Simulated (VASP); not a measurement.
**A VASP study of CsNi (AM05): structure first, properties next**

What structure does CsNi take at this level, and what are its properties? The steps: first try, full relaxation (AM05), second relaxation, density, ELF and potential (AM05), band structure (AM05), density of states (AM05), bands along the symmetry lines (AM05 + SOC) and optical spectrum (AM05). The cell is generated by rule, not measured, and may not be a known phase. Left out of this account: 1 further run (elastic: elastic constants of a metal on too coarse a mesh).

Program: VASP 6.6.1. Level of theory: AM05, spin-polarised from a ferromagnetic start (one magnetic atom a cell); plane waves and PAW (Cs_sv, Ni), in the first sound run; inputs show where later runs differ. Results are calculated unless marked as measured.

## Step 1: Starting point

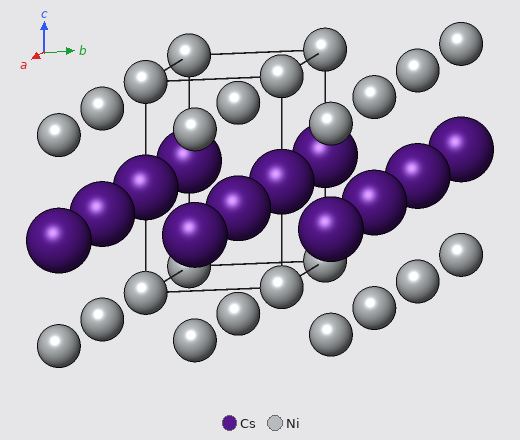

The starting structure, seen slightly off an axis (caesium purple, nickel light grey). 3×2×1 cells are drawn. Some periodic images of atoms are drawn too.

Coordinates:

```
Cs Ni
1.0
     3.56493    0.00000    0.00000
    -1.78246    3.08732    0.00000
     0.00000    0.00000    5.52631
Cs Ni
1 1
Direct
  0.00000 0.00000 0.50000
  0.00000 0.00000 0.00000
```

## Step 2: First try

This run is made with a changed input; what comes of it follows.

File INCAR:

```
SYSTEM = CsNi
PREC = Accurate
ENCUT = 400
EDIFF = 1E-06
NELM = 54
ISMEAR = 0
SIGMA = 0.05
LREAL = .FALSE.
ALGO = Normal
GGA = AM
NBANDS = 8
ISPIN = 2
MAGMOM = 0 1
LMAXMIX = 4
LORBIT = 11
LWAVE = .FALSE.
LCHARG = .FALSE.
IBRION = 2
NSW = 30
ISIF = 3
EDIFFG = -0.01
```

File POSCAR:

```
CsNi
1.0
    3.5649299600      0.0000000000      0.0000000000
   -1.7824649800      3.0873199100      0.0000000000
    0.0000000000      0.0000000000      5.5263101600
Cs Ni
1 1
Direct
    0.0000000000      0.0000000000      0.5000000000
    0.0000000000      0.0000000000      0.0000000000
```

File KPOINTS:

```
Automatic mesh
0
Gamma
7 7 4
0 0 0
```

PAW data sets: Cs_sv and Ni (PBE family, release 64).

Started as:

```bash
mpirun -np 1 vasp_std
```

Log:

```text
[banner, memory and clock lines left out]
running    1 mpi-ranks, on    1 nodes
[...]
|                                                                             |
|               ----> ADVICE to this user running VASP <----                  |
|                                                                             |
|     You enforced a specific xc type in the INCAR file but a different       |
|     [... a line on the potential file left out ...]
|     I HOPE YOU KNOW WHAT YOU ARE DOING!                                     |
|                                                                             |

 LDA part: xc-table for (Slater+PW92), standard interpolation
|                                                                             |
|     EEEEEEE  RRRRRR   RRRRRR   OOOOOOO  RRRRRR      ###     ###     ###     |
|     E        R     R  R     R  O     O  R     R     ###     ###     ###     |
|     E        R     R  R     R  O     O  R     R     ###     ###     ###     |
|     EEEEE    RRRRRR   RRRRRR   O     O  RRRRRR       #       #       #      |
|     E        R   R    R   R    O     O  R   R                               |
|     E        R    R   R    R   O     O  R    R      ###     ###     ###     |
|     EEEEEEE  R     R  R     R  OOOOOOO  R     R     ###     ###     ###     |
|                                                                             |
|     The number of bands is not sufficient to hold all electrons. I am       |
|     sorry, but this calculation does not make sense. If you want to         |
|     calculate only selected states, you need to set either EFERMI or        |
|     EREF. EREF specifies around which energy states are supposed to be      |
|     calculated.                                                             |
|     I found NBANDS = 8, NELECT = 19.                                        |
|                                                                             |
|       ---->  I REFUSE TO CONTINUE WITH THIS SICK JOB ... BYE!!! <----       |
|                                                                             |

1
```

Elapsed: 0.6 s, on 1 MPI rank of Intel Xeon 6975P-C (Granite Rapids), shared host.

The logs omit lines about the potential files and the build; timing stands in the text.

VASP stopped before it finished a first electronic cycle.

VASP's message: “The number of bands is not sufficient to hold all electrons. I am sorry, but this calculation does not make sense. If you want to”. No number of this run is used.

The fault in the input: too few bands (NBANDS = 8). Raise NBANDS over half the electron count, with some empty bands.

## Step 3: Full relaxation (AM05)

Properties are meant for the cell that this level of theory prefers, so cell and atoms are relaxed first (ISIF = 3) until forces and stress are small; EDIFFG sets the threshold.

INCAR: that of step 2 with these lines changed.

```diff
@@ -4,3 +4,3 @@
 EDIFF = 1E-06
-NELM = 54
+NELM = 100
 ISMEAR = 0
@@ -10,3 +10,3 @@
 GGA = AM
-NBANDS = 8
+NBANDS = 16
 ISPIN = 2
@@ -18,3 +18,3 @@
 IBRION = 2
-NSW = 30
+NSW = 60
 ISIF = 3
```

POSCAR is that of step 2.

KPOINTS is that of step 2.

Started as:

```bash
mpirun -np 1 vasp_std
```

Log:

```text
[banner, memory and clock lines left out]
running    1 mpi-ranks, on    1 nodes
 distrk:  each k-point on    1 cores,    1 groups
 distr:  one band on    1 cores,    1 groups

 POSCAR found type information on POSCAR CsNi
 POSCAR found :  2 types and       2 ions
|                                                                             |
|               ----> ADVICE to this user running VASP <----                  |
|                                                                             |
|     You enforced a specific xc type in the INCAR file but a different       |
|     [... a line on the potential file left out ...]
|     I HOPE YOU KNOW WHAT YOU ARE DOING!                                     |
|                                                                             |

 LDA part: xc-table for (Slater+PW92), standard interpolation
 POSCAR, INCAR and KPOINTS ok, starting setup
 FFT: planning ... GRIDC
 FFT: planning ... GRID_SOFT
 FFT: planning ... GRID
 WAVECAR not read
 entering main loop
       N       E                     dE             d eps       ncg     rms          rms(c)
DAV:   1     0.100774823993E+03    0.10077E+03   -0.69712E+03  1552   0.912E+02
DAV:   2     0.317657612442E+01   -0.97598E+02   -0.90834E+02  1912   0.203E+02
DAV:   3    -0.381312321662E+01   -0.69897E+01   -0.69158E+01  1904   0.594E+01
DAV:   4    -0.393192745895E+01   -0.11880E+00   -0.11877E+00  1880   0.822E+00
DAV:   5    -0.393467734962E+01   -0.27499E-02   -0.27498E-02  1896   0.126E+00    0.419E+00
DAV:   6    -0.431869131095E+01   -0.38401E+00   -0.36469E+00  1560   0.225E+01    0.829E+00
DAV:   7    -0.369229375495E+01    0.62640E+00   -0.16463E+00  1928   0.156E+01    0.914E-01
DAV:   8    -0.364794856244E+01    0.44345E-01   -0.14236E-01  1952   0.229E+00    0.932E-01
DAV:   9    -0.364344823206E+01    0.45003E-02   -0.39772E-02  1984   0.186E+00    0.255E-01
DAV:  10    -0.364351802892E+01   -0.69797E-04   -0.14837E-03  2032   0.366E-01    0.158E-01
DAV:  11    -0.364355762313E+01   -0.39594E-04   -0.90646E-04  1912   0.253E-01    0.818E-02
DAV:  12    -0.364358622508E+01   -0.28602E-04   -0.71976E-05  1944   0.755E-02    0.486E-02
DAV:  13    -0.364361076479E+01   -0.24540E-04   -0.71063E-05  1952   0.736E-02    0.197E-02
DAV:  14    -0.364361448890E+01   -0.37241E-05   -0.88617E-06  1992   0.301E-02    0.581E-03
DAV:  15    -0.364361465732E+01   -0.16842E-06   -0.11718E-06  1336   0.100E-02
   1 F= -.36436147E+01 E0= -.36417453E+01  d E =-.364361E+01  mag=     0.2415
 curvature:   0.00 expect dE= 0.000E+00 dE for cont linesearch  0.000E+00
 trial: gam= 0.00000 g(F)=  0.375E-62 g(S)=  0.837E-01 ort = 0.000E+00 (trialstep = 0.100E+01)
 search vector abs. value=  0.837E-01
 bond charge predicted
       N       E                     dE             d eps       ncg     rms          rms(c)
DAV:   1    -0.672382235931E+01   -0.30802E+01   -0.28642E+01  1552   0.536E+01    0.205E+01
DAV:   2    -0.205806855080E+02   -0.13857E+02   -0.11985E+02  1688   0.156E+02    0.394E+01
DAV:   3    -0.690782452581E+01    0.13673E+02   -0.22559E+01  1720   0.947E+01    0.125E+01
DAV:   4    -0.400442178386E+01    0.29034E+01   -0.58303E+00  1928   0.282E+01    0.466E+00
DAV:   5    -0.380250273503E+01    0.20192E+00   -0.43818E-01  2208   0.518E+00    0.251E+00
DAV:   6    -0.371200354899E+01    0.90499E-01   -0.14114E-01  2032   0.319E+00    0.809E-01
DAV:   7    -0.371088391092E+01    0.11196E-02   -0.21019E-02  1840   0.932E-01    0.489E-01
DAV:   8    -0.371136734324E+01   -0.48343E-03   -0.45909E-03  2080   0.652E-01    0.191E-01
DAV:   9    -0.371117148558E+01    0.19586E-03   -0.97186E-04  1976   0.337E-01    0.993E-02
DAV:  10    -0.371123507068E+01   -0.63585E-04   -0.23568E-04  2048   0.103E-01    0.869E-02
DAV:  11    -0.371119914492E+01    0.35926E-04   -0.23424E-04  1952   0.166E-01    0.252E-02
DAV:  12    -0.371119632495E+01    0.28200E-05   -0.16523E-05  1816   0.362E-02    0.785E-03
DAV:  13    -0.371119636087E+01   -0.35921E-07   -0.54724E-06  1784   0.201E-02
   2 F= -.37111964E+01 E0= -.37101687E+01  d E =-.675817E-01  mag=     0.1920
[... from here on, the cycles between the ionic steps are left out ...]
   3 F= -.37264197E+01 E0= -.37255161E+01  d E =-.828050E-01  mag=     0.1936
   4 F= -.37057608E+01 E0= -.37049274E+01  d E =-.621461E-01  mag=     0.1935
   5 F= -.37283055E+01 E0= -.37274346E+01  d E =-.846909E-01  mag=     0.1938
   6 F= -.37283625E+01 E0= -.37274976E+01  d E =-.847479E-01  mag=     0.1937
   7 F= -.37386663E+01 E0= -.37380499E+01  d E =-.103038E-01  mag=     0.1938
   8 F= -.37391251E+01 E0= -.37385176E+01  d E =-.107626E-01  mag=     0.1939
   9 F= -.37391300E+01 E0= -.37385234E+01  d E =-.107675E-01  mag=     0.1938
  10 F= -.37391121E+01 E0= -.37385067E+01  d E =-.107496E-01  mag=     0.1938
 curvature:  -2.91 expect dE=-0.166E-03 dE for cont linesearch -0.680E-04
 ZBRENT: bracketing found
 ZBRENT: accuracy reached
 trial: gam= 0.00000 g(F)=  0.630E-64 g(S)=  0.571E-04 ort =-0.632E-03 (trialstep = 0.121E+01)
 search vector abs. value=  0.571E-04
 bond charge predicted
       N       E                     dE             d eps       ncg     rms          rms(c)
DAV:   1    -0.374177166657E+01   -0.26589E-02   -0.22637E-02  1536   0.180E+00    0.512E-01
DAV:   2    -0.375333435344E+01   -0.11563E-01   -0.87300E-02  1600   0.352E+00    0.117E+00
DAV:   3    -0.373918392611E+01    0.14150E-01   -0.45369E-02  1608   0.271E+00    0.769E-02
DAV:   4    -0.373914944266E+01    0.34483E-04   -0.94559E-04  1720   0.178E-01    0.306E-02
DAV:   5    -0.373914191020E+01    0.75325E-05   -0.20540E-05  1992   0.521E-02    0.112E-02
DAV:   6    -0.373914130070E+01    0.60951E-06   -0.22346E-06  1688   0.104E-02
  11 F= -.37391413E+01 E0= -.37385359E+01  d E =-.291949E-04  mag=     0.1938
 trial-energy change:   -0.000029  1 .order   -0.000039   -0.000069   -0.000009
 step:   1.3906(harm=  1.3906)  dis= 0.00000  next Energy=    -3.739152 (dE=-0.397E-04)
 reached required accuracy - stopping structural energy minimisation
```

The job ended after 78 s (1 MPI rank; peak memory 0.18 GiB).

Parts of OUTCAR (step 3):

```text
ion  position               nearest neighbor table
   1  0.000  0.000  0.500-   2 2.76   2 2.76
   2  0.000  0.000  0.000-   1 2.76   1 2.76

  LATTYP: Found a hexagonal cell.
 ALAT       =     3.5649299600
 C/A-ratio  =     1.5501875835

 Subroutine GETGRP returns: Found 24 space group operations
 (whereof 24 operations were pure point group operations)

The static configuration has the point symmetry D_6h.

 Found     24 irreducible k-points:

   k-points           NKPTS =     24   k-points in BZ     NKDIM =     24   number of bands    NBANDS=     16

   dimension x,y,z NGX =    24 NGY =   24 NGZ =   36
   dimension x,y,z NGXF=    48 NGYF=   48 NGZF=   72

   ENCUT  =  400.0 eV  29.40 Ry    5.42 a.u.   5.81  5.81  9.01*2*pi/ulx,y,z

   NELECT =      19.0000    total number of electrons

 k-points in reciprocal lattice and weights: Automatic mesh
   0.00000000  0.00000000  0.00000000       0.005
   0.14285714  0.00000000  0.00000000       0.031
   0.28571429  0.00000000  0.00000000       0.031
   0.42857143 -0.00000000  0.00000000       0.031
   0.14285714  0.14285714  0.00000000       0.031
   0.28571429  0.14285714  0.00000000       0.061
   0.42857143  0.14285714  0.00000000       0.031
   0.28571429  0.28571429  0.00000000       0.031
   0.00000000  0.00000000  0.25000000       0.010
[...]
0.42857143  0.14285714  0.50000000       0.031
   0.28571429  0.28571429  0.50000000       0.031

 average (electrostatic) potential at core
       1 -48.1467       2 -85.5539

 E-fermi :   4.5223

 spin component 1
 k-point     1 :       0.0000    0.0000    0.0000
  band No.  band energies     occupation
    ...
      6       2.8024      1.00000
      7       3.5842      1.00000
      8       3.5842      1.00000
      9       3.6744      1.00000
     10       3.6744      1.00000
     11       6.3184      0.00000
     12       9.0023      0.00000
     13       9.0023      0.00000
     14       9.9205      0.00000
     15      13.6797      0.00000
    ...

 k-point     2 :       0.1429    0.0000    0.0000
  band No.  band energies     occupation
    ...
      6       2.9055      1.00000
      7       3.4289      1.00000
      8       3.5590      1.00000
      9       3.6189      1.00000
     10       3.7581      1.00000
     11       7.0240      0.00000
     12       8.3894      0.00000
     13       9.2472      0.00000
     14       9.8895      0.00000
     15      13.1524      0.00000
    ...

 k-point     3 :       0.2857    0.0000    0.0000
  band No.  band energies     occupation
    ...
      6       3.0106      1.00000
      7       3.0114      1.00000
      8       3.5023      1.00000
      9       3.6302      1.00000
     10       3.9493      1.00000
     11       5.9755      0.00000
     12       7.8653      0.00000
     13       9.7974      0.00000
     14      12.2402      0.00000
     15      12.2416      0.00000
    ...

 k-point     4 :       0.4286   -0.0000    0.0000
  band No.  band energies     occupation
    ...
      5       2.5742      1.00000
      6       2.8398      1.00000
      7       2.9881      1.00000
      8       3.4565      1.00000
      9       4.1098      1.00000
     10       4.7253      0.00000
     11       5.2896      0.00000
     12       6.9796      0.00000
     13       7.2017      0.00000
     14      11.8545      0.00000
    ...

 k-point     5 :       0.1429    0.1429    0.0000
  band No.  band energies     occupation
    ...
      6       3.0253      1.00000
      7       3.1710      1.00000
      8       3.4910      1.00000
      9       3.5308      1.00000
     10       3.9324      1.00000
     11       7.3525      0.00000
     12       8.3130      0.00000
     13       8.3130      0.00000
     14      11.5098      0.00000
     15      11.6212      0.00000
    ...

 k-point     6 :       0.2857    0.1429    0.0000
  band No.  band energies     occupation
    ...
      6       2.7965      1.00000
      7       3.1817      1.00000
      8       3.3815      1.00000
      9       3.6642      1.00000
     10       4.3859      0.99994
     11       6.6624      0.00000
     12       7.3885      0.00000
     13       8.7304      0.00000
     14      10.2229      0.00000
     15      11.1632      0.00000
    ...

  Total        0.0110670      0.0110670     -0.0146005     -0.0000000      0.0000000      0.0000000
  in kB        0.3425905      0.3425905     -0.4519719     -0.0000000      0.0000000      0.0000000
  external PRESSURE =       0.0777364 kB  Pullay stress =       0.0000000 kB

  energy-cutoff  :      400.00
  volume of cell :       51.76
      direct lattice vectors                 reciprocal lattice vectors
     3.366832807  0.000000000 -0.000000000     0.297015046  0.171481716 -0.000000000
    -1.683416404  2.915762743  0.000000000     0.000000000  0.342963433  0.000000000
     0.000000000 -0.000000000  5.272206862     0.000000000  0.000000000  0.189673893

 POSITION                                       TOTAL-FORCE (eV/Angst)
 -----------------------------------------------------------------------------------
      0.00000     -0.00000      2.63610         0.000000     -0.000000      0.000000
      0.00000      0.00000     -0.00000        -0.000000      0.000000      0.000000
 -----------------------------------------------------------------------------------
    total drift:                                0.000000     -0.000000     -0.000000

  FREE ENERGIE OF THE ION-ELECTRON SYSTEM (eV)
  ---------------------------------------------------
  free  energy   TOTEN  =        -3.7391413007 eV

  energy  without entropy=       -3.7379305984  energy(sigma->0) =       -3.73853595

 reached required accuracy - stopping structural energy minimisation

 total charge
# of ion       s       p       d       tot
------------------------------------------
    1        1.832   4.590   0.255   6.678
    2        0.365   0.174   8.467   9.006
--------------------------------------------------
tot          2.197   4.764   8.722  15.684

 magnetization (x)
# of ion       s       p       d       tot
------------------------------------------
    1        0.000  -0.000  -0.003  -0.003
    2        0.007   0.002   0.188   0.197
--------------------------------------------------
tot          0.007   0.002   0.185   0.194

[... 6 further parts left out ...]
```

CONTCAR:

```
CsNi
   1.00000000000000
     3.3668328074709399    0.0000000000000000   -0.0000000000000000
    -1.6834164037354700    2.9157627431776989    0.0000000000000000
     0.0000000000000000   -0.0000000000000000    5.2722068621820073
  Cs              Ni
     1     1
Direct
     0.0000000000000000    0.0000000000000000    0.5000000000000000
     0.0000000000000000    0.0000000000000000    0.0000000000000000
```

The cell holds one magnetic atom, so no antiferromagnetic order fits into it. The k-mesh is coarse for a metal. LASPH is off, so gradient terms of the non-spherical density inside the spheres are left out; for open d or f shells this can shift gaps and moments. The PAW data sets were made with PBE, which is usual practice but a small mismatch for other functionals. After so large a change of volume the plane waves of the start cell no longer fit, so the final stress carries a basis-set error. The run keeps the 24 symmetry operations of its start, so it cannot find a distortion of lower symmetry.

Step by step:

```csv
step,energy less that of the first step (eV),largest force (eV/Å),pressure (GPa),volume (Å³)
1,0.0000,0.0000,-2.77,60.82
2,-0.0676,0.0000,-1.58,56.30
3,-0.0828,0.0000,-0.77,54.21
4,-0.0621,0.0000,1.90,50.18
5,-0.0847,0.0000,-0.37,53.39
6,-0.0847,0.0000,-0.33,53.21
7,-0.0951,0.0000,-0.01,51.99
8,-0.0955,0.0000,0.04,51.72
9,-0.0955,0.0000,0.00,51.69
10,-0.0955,0.0000,0.09,51.63
11,-0.0955,0.0000,0.01,51.76
```

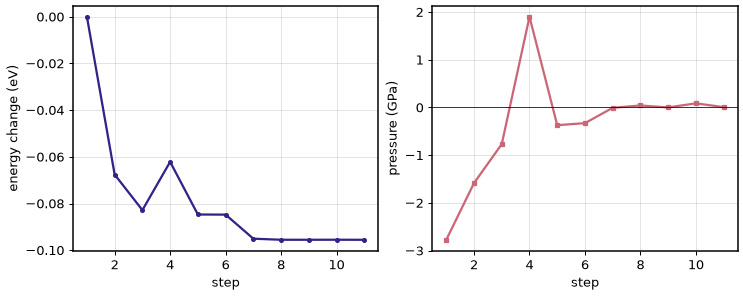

Energy and pressure along the relaxation.

```csv
"conventional cell, symmetrised",before,after,change
a (Å),3.565,3.367,-5.6 %
b (Å),3.565,3.367,-5.6 %
c (Å),5.526,5.272,-4.6 %
volume (Å³/atom),30.41,25.88,-14.9 %
```

The relaxed structure:

```
Cs Ni
1.0
     3.36683    0.00000    0.00000
    -1.68342    2.91576    0.00000
     0.00000    0.00000    5.27221
Cs Ni
1 1
Direct
  0.00000 0.00000 0.50000
  0.00000 0.00000 0.00000
```

This step gave:

```yaml
electrons: 19
bands: 16
irreducible_k_points: 24
symmetry_operations: 24
free_energy_toten: -3.739 eV
energy_at_zero_smearing: -3.739 eV
fermi_energy: 4.522 eV
pressure: 0.007774 GPa
moment_of_the_cell_from_the_last_line_of_the_log: 0.1938 μB
metallic: yes
scf_cycles_over_all_ionic_steps: 110
```

Spin moment in the PAW sphere by atom:

```csv
atom,spin moment in the PAW sphere (μB)
Cs1,-0.003
Ni2,0.197
```

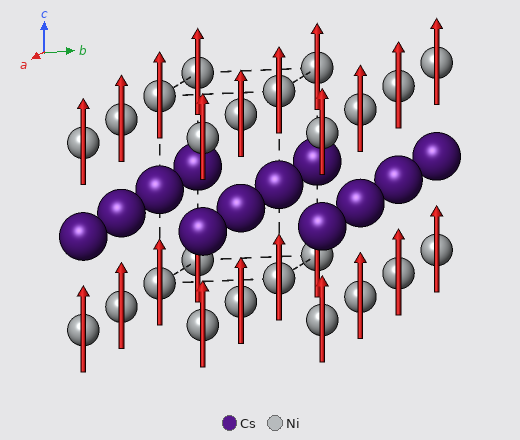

Spin moment in the PAW sphere as arrows, the longest 0.197 μB. Up and down stand for the sign. Arrows give size and sign along the axis of quantisation, drawn up and down the page. 3×2×1 cells are drawn. Some periodic images of atoms are drawn too.

It ends with forces that vanish by symmetry and a pressure of 0.01 GPa.

(Continued in part 2 of 4.)

[Lines on the potential files, build, host, timing and source positions are cut from VASP's logs without a mark.]

[Logs are printed without paths, hosts, clocks, repeated set-up lines and the standing remarks that a program may print on its own settings, such as how far it seeks lower states.]

[Hosts, paths, dates, database ids (printed as entryN), source tags and the programs' standing remarks are cut or masked in the printed files.]

[A measured line is paired with the nearest computed mode of its activity, which favours agreement.]

[In band tables of VASP the shares of atoms and orbitals are scaled to a sum of 1 inside the atoms' spheres.]
